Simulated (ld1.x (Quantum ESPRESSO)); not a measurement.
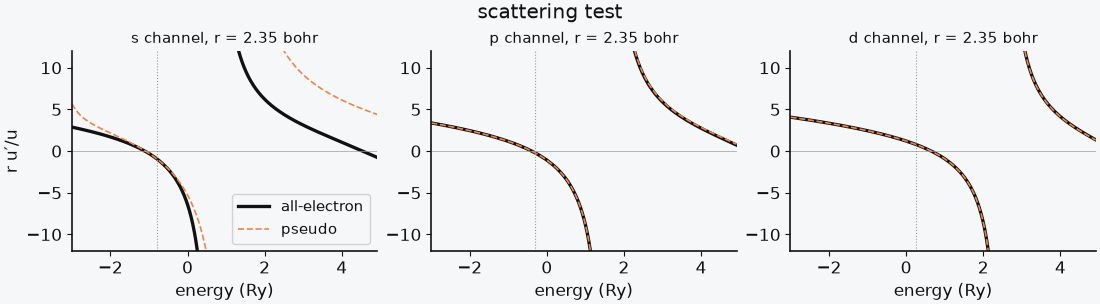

Logarithmic derivatives r u′/u at the test radius against energy, all-electron atom (solid) and pseudo-atom (dashed). Here u = r R(r). The dotted line marks the reference energy of the channel.

| Quantity | Value |
| --- | --- |
| Element | silicon (Si) |
| Generator | ld1.x (Quantum ESPRESSO) 7.5 |
| Type | ultrasoft |
| Functional | PBE |
| Relativity | scalar-relativistic |
| Frozen core | [Ne] |
| Valence charge | 4 |
| Reference configuration | 3s2 3p2 |
| Partial waves | 3s (bound): rc 1.95 bohr; 3s channel at 2.65 Ry: rc 1.95 bohr; 3p (bound): rc 2.15 bohr; 3p channel at 0.45 Ry: rc 2.15 bohr; 3d channel at 0.25 Ry: rc 1.80 bohr; 3d channel at 2.4 Ry: rc 1.80 bohr |
| Local potential | all-electron potential smoothed inside 1.65 bohr (lloc = -2) |
| Core correction | a·sin(br)/r model core, default radius (core density twice the valence density) |
| Augmentation charge | built from norm-conserving waves at rcut, not smoothed further |

Where are the poles, the energies at which the radial function vanishes at the test radius?

Answer. s: all-electron at 0.7 Ry, pseudo at 1.2 Ry; p: all-electron at 1.6 Ry, pseudo at 1.6 Ry; d: all-electron at 2.5 Ry, pseudo at 2.5 Ry.

At which energies does the logarithmic derivative pass through zero?

Answer. s: all-electron -1.1 and 4.6 Ry, pseudo -1.1 Ry; p: all-electron -0.4 Ry, pseudo -0.4 Ry; d: all-electron 0.7 Ry, pseudo 0.7 Ry.

Time and hardware: the calculation behind this took 13 s of wall time on one thread (processor not recorded).
